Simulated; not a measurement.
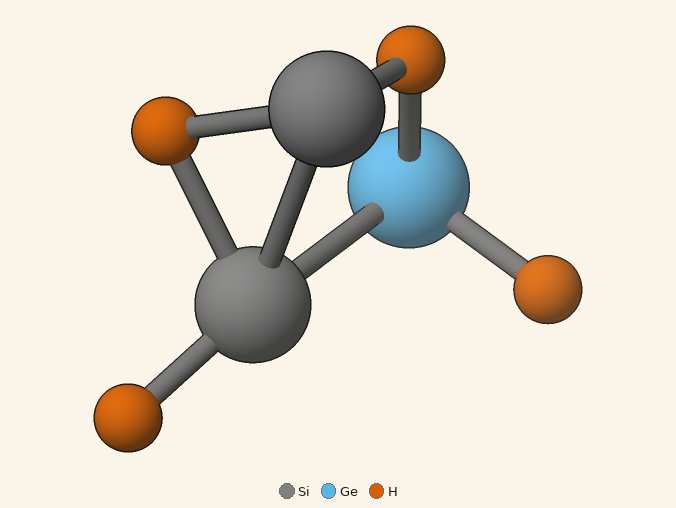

Figure made from data computed with an electronic-structure code.

Ball-and-stick drawing of a structure.

What does the picture show?

Formula GeH₄Si₂. The point group is C1. Coordination, clear cases only: 1 Si trigonal pyramidal; 1 Ge trigonal pyramidal.

Timing: the PBE0-D4/def2-TZVP run behind this (7 atoms in its input) needed 24 s on 2 threads of Arm Neoverse V2. The host was shared with other jobs. The program was a development build.
